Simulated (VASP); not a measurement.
# How the atoms sit in AlGa₃As₄

AlGa₃As₄ (space group P4̄3m, No. 215), with a = 5.618 Å. The picture shows the structure after relaxing cell and atoms with LDA in VASP.

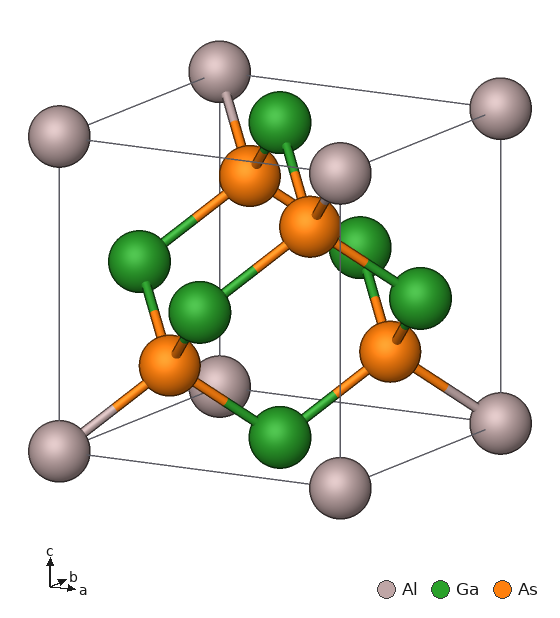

The picture shows more atoms than one cell owns: a corner is shared by eight cells, an edge by four and a face by two. That gives:

```
element        place  drawn  share of each  atoms
     Al  at a corner      8            1/8      1
     Ga    on a face      6            1/2      3
     As       inside      4              1      4
```

So the cell holds 1 Al, 3 Ga and 4 As, which is one formula unit of AlGa₃As₄.

Its volume is 177.32 Å³ and the atoms in it weigh 535.84 u, so the density is 535.84 × 1.6605 / 177.32 = 5.02 g/cm³.

This arrangement was built for the calculation; it isn't taken from a measured crystal.

Cost of the run (VASP, cell relaxation, LDA, AlGa3As4, 8 atoms, k-mesh 4×4×4, cutoff 500 eV): 41 s of wall time on 16 MPI ranks of Intel Xeon 6975P-C (Granite Rapids), shared host.
